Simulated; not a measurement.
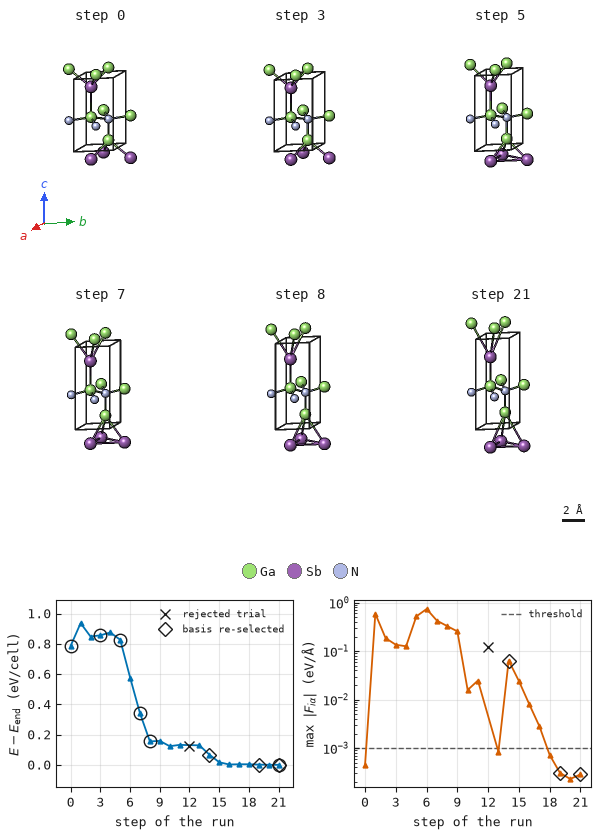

Frames of a relaxation of a crystal of Ga2SbN (a generated structure, set up in P3m1), marked on the history of the run. A ball-and-stick model of the cell of the calculation, seen slightly off an axis.

Case: relaxed at 5 GPa.

Computed with DFT PBE, scalar-relativistic, plane waves, PAW. (plane-wave cutoff 420 eV; k-point mesh 12 × 12 × 6; occupations fermi dirac; smearing width 0.15 eV; target pressure 5 GPa; no spin polarisation; cell and atoms relaxed; force threshold 0.001 eV/Å; at most 60 steps)

**What happens along the run?**

The atom that moves furthest relative to the cell is the Sb atom (0.65 Å along −c). By element the largest moves are Sb 0.65 Å, Ga 0.47 Å, N 0.03 Å. The volume changes by −9.6 %, with a = b 3.688 → 3.141 Å (−14.8 %), c 6.736 → 8.390 Å (+24.6 %). Among the contacts that change: Ga–Sb 2.616 → 3.514 Å, Sb–Sb 3.688 → 3.141 Å, Ga–N 2.175 → 1.934 Å, Ga–Sb 2.816 → 2.712 Å. Among the angles between lasting bonds that change: Ga–N–Ga 101.8° → 110.4°, Sb–Ga–N 101.8° → 110.4°, N–Ga–N 115.9° → 108.6°. The space group stays P3m1 (No. 156). The energy falls by 0.787 eV per cell of the calculation in 17 accepted moves (21 points after the start). With the target pressure of 5 GPa, the enthalpy E + pV changes by −1.026 eV per cell of the calculation. The largest force component goes from 0.00046 to 0.00029 eV/Å. The pressure goes from 0.00 to 5.00 GPa. The line search rejected the trial step at point 12 of the run. The SCF was repeated 3 times at an unchanged geometry on a basis and grid sized afresh for the cell, which shifted the energy by 60.9 meV per cell of the calculation at most. From step 0 to 3: the Sb atom moves most (0.04 Å), volume −6.8 %, energy +68.7 meV per cell of the calculation. From step 3 to 5: the Sb atom moves most (0.12 Å), volume −4.4 %, energy −29.5 meV per cell of the calculation. From step 5 to 7: the Sb atom moves most (0.23 Å), volume −4.3 %, energy −0.486 eV per cell of the calculation. From step 7 to 8: the Sb atom moves most (0.08 Å), volume +3.5 %, energy −0.185 eV per cell of the calculation. From step 8 to 21: a Ga atom moves most (0.12 Å), volume +2.4 %, energy −0.155 eV per cell of the calculation.

```csv
step,"E − E(0), meV/atom","largest force component, eV/Å","pressure, GPa","volume, Å³/atom",note
0,0.00,0.0005,0.00,19.832,
1,37.29,0.5917,6.45,18.177,
2,15.21,0.1863,4.76,18.588,
3,17.18,0.1357,5.00,18.486,
4,21.92,0.1263,5.46,18.156,
5,9.80,0.5226,6.28,17.671,
6,-52.60,0.7424,7.22,17.208,
7,-111.81,0.4277,8.36,16.911,
8,-158.14,0.3299,4.65,17.500,
9,-157.28,0.2561,6.21,17.377,
10,-166.06,0.0158,4.69,17.593,
11,-163.88,0.0248,5.11,17.518,
12,-165.41,0.1241,4.93,17.574,rejected
13,-164.63,0.0008,5.01,17.542,
14,-179.86,0.0641,6.08,17.542,"same geometry, new basis"
15,-192.53,0.0242,5.25,17.813,
16,-196.28,0.0081,4.99,17.924,
17,-195.90,0.0028,5.00,17.911,
18,-195.90,0.0007,5.00,17.911,
19,-196.43,0.0003,5.04,17.911,"same geometry, new basis"
20,-196.78,0.0002,5.00,17.922,
21,-196.79,0.0003,5.00,17.922,"same geometry, new basis"
```

Limits of the set-up: layers or molecules are held without a dispersion correction, so their spacing is unreliable.

The PBE cell relaxation behind this (4 atoms in its input) took 9.2 min (wall time) on 2 threads of Arm Neoverse N1, with a peak memory of 0.51 GiB. Launch command: `dft run input.yaml --threads 2 --pin off --max-ram 7168MiB --backend cpu --events-out ev --progress --plain --runs-dir out`. The host was shared, and the program was a development build.
